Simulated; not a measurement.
```sh
dft run in.yaml --threads 2 --pin off --events-out ev --progress --plain --max-ram 4352MiB
```

```yaml
crystal:
  periodic: [false, false, false]
  atoms:
    - {symbol: Cl, position_ang: [-1.706382, 0.233921, 1.568129]}
    - {symbol: C, position_ang: [-0.518188, 0.070993, 0.476224]}
    - {symbol: C, position_ang: [0.569637, -0.604159, -0.003732]}
    - {symbol: C, position_ang: [0.134291, 0.507685, -0.643205]}
    - {symbol: H, position_ang: [1.276186, -1.421857, 0.059178]}
    - {symbol: H, position_ang: [0.244455, 1.213418, -1.456594]}
basis:
  gaussian: {orbitals: def2-TZVPP}
total_charge: 1
hamiltonian: {xc: pbe0, dispersion: d4}
output: {orbitals: {seedname: orbitals}}
```

Describe the molecule in this file.

The species is C₃H₂Cl⁺. Its SMILES string is `Clc1c[cH+]1`. Independent rings (smallest set): 1 of 3 members, 1 of them aromatic. Among its groups: C–Cl bond. This geometry has C2v symmetry. All atoms lie on one plane.

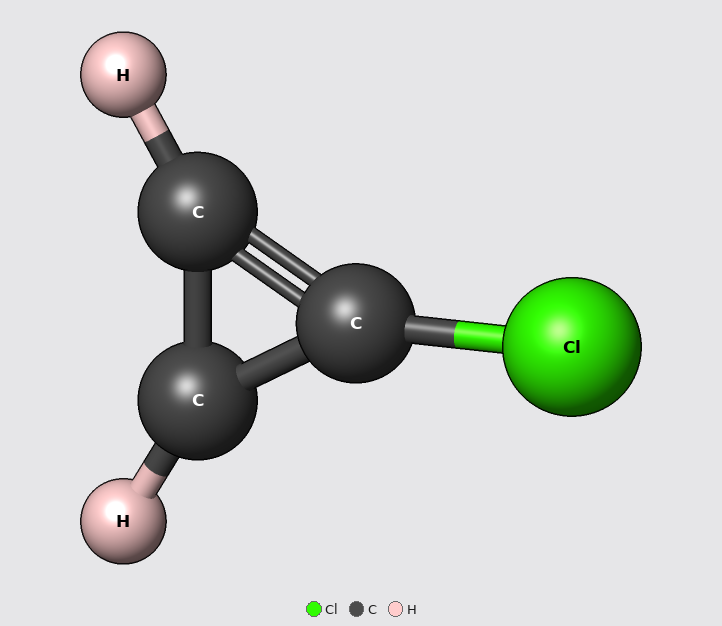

A run of the PBE0-D4/def2-TZVPP calculation behind this (6 atoms in its input) needed 2.1 s on 2 threads of Arm Neoverse V2. The host was shared, and the program was a development build.
